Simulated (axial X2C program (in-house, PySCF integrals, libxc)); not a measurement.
**Relativistic diatomic calculation, with input and output: PbMn**

- system: PbMn, single determinant with Ω = 3/2.
- method: HF, two-component X2C with atomic mean-field Coulomb and Gaunt terms, Pb dyall-cv3z, Mn dyall-cv3z (cores contracted) (axial X2C program (in-house, PySCF integrals, libxc))

## Input file
```
{"zs": [82, 25], "q": 0, "bas": ["dyall-cv3z", "dyall-cv3z"], "levels": ["PBE0", "HF", "B3LYP"], "cc": true, "r0": 2.63, "thr": -1.0, "nmax": 90, "npts": 10, "nst": 2, "ntry": 6}
```

The line is the task of a batch: nuclear charges, charge, bases, the levels to run, a first guess of the distance and further settings. This report covers HF with spin-orbit coupling. The log is that of the reference distance 2.68 Å.

Hardware: 1 thread of Arm Neoverse V1, 24 GiB of memory available, shared host.

Launched within a batch (the task file carries these settings):
```bash
python <driver script> task.json out
```

## Output
```
two-component X2C + atomic mean field  HF
basis functions 270  fitting functions 1457  grid points 5800
iter        total energy     max residual
   1     -22043.178079974     1.04e+00
   2     -22043.249615456     1.79e-02
   3     -22043.260155002     1.67e-01
   4     -22043.262961250     3.91e-02
   5     -22043.263690498     1.40e-02
   6     -22043.264005790     2.22e-02
   7     -22043.264093302     7.04e-03
   8     -22043.264120490     1.71e-03
   9     -22043.264126340     2.19e-03
  10     -22043.264128663     7.14e-04
  11     -22043.264129513     3.44e-04
  12     -22043.264129864     4.19e-04
  13     -22043.264130018     1.42e-04
  14     -22043.264130075     4.26e-05
  15     -22043.264130093     6.71e-05
  16     -22043.264130099     2.62e-05
  17     -22043.264130101     3.64e-06
  18     -22043.264130101     8.12e-06
  19     -22043.264130101     3.11e-06
  20     -22043.264130101     8.91e-07
converged
one-electron -30962.88562377  Coulomb 8976.09955697  exact exchange -440.76393439  xc functional 0.00000000  nuclear repulsion 404.78107552  atomic mean-field constant -20.49520443
correlated 11  virtual 327  natural virtual 90  E(MP2) -0.164291763  MP2 remainder -0.011010576
iter   CCSD correlation   residual
   1     -0.167385195   1.12e-01
   2     -0.174009645   5.81e-02
   3     -0.175844551   3.26e-02
   4     -0.177020940   1.93e-02
   5     -0.177362598   8.31e-03
   6     -0.177400598   3.91e-03
   7     -0.177432703   2.00e-03
   8     -0.177438592   9.97e-04
   9     -0.177438812   5.29e-04
  10     -0.177441166   2.70e-04
  11     -0.177441750   1.48e-04
  12     -0.177442726   7.27e-05
  13     -0.177442968   4.01e-05
  14     -0.177443449   1.99e-05
  15     -0.177443775   1.10e-05
  16     -0.177444083   6.38e-06
  17     -0.177444171   3.36e-06
  18     -0.177444204   1.92e-06
  19     -0.177444212   1.13e-06
(T) -0.00606964620609031  T1 0.0562  D1 0.1146  max T2 0.084
```

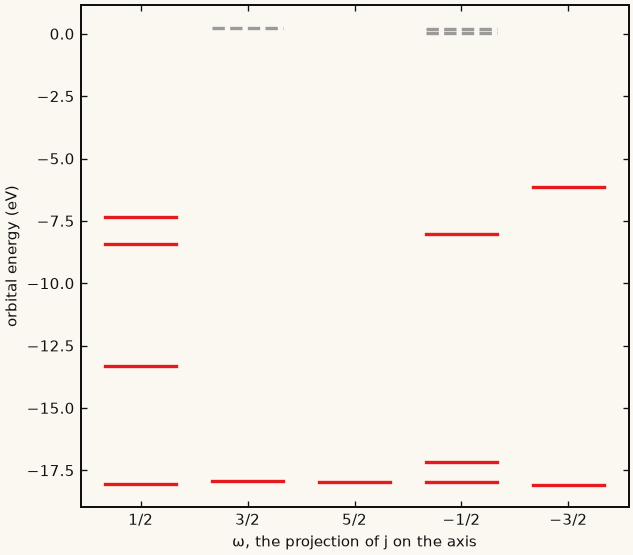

**Figure 1.** Orbital energies near the frontier at 2.68 Å, filled (solid) and empty (dashed). The highest filled spinor (−3/2; 78 % Pb p, 14 % Mn p) lies at −6.12 eV, the lowest empty one (−1/2; 46 % Mn s, 34 % Mn p) at 0.04 eV.

## What the run reported

```
   quantity                                        value
    outcome  not converged in a step after the SCF shown
  wall time                                         21 s
peak memory                                     0.84 GiB
```

## Diagnosis

The SCF whose log is shown converged, but a later step did not. The run therefore gave no full result. Hartree–Fock lacks correlation, so it usually binds too weakly.
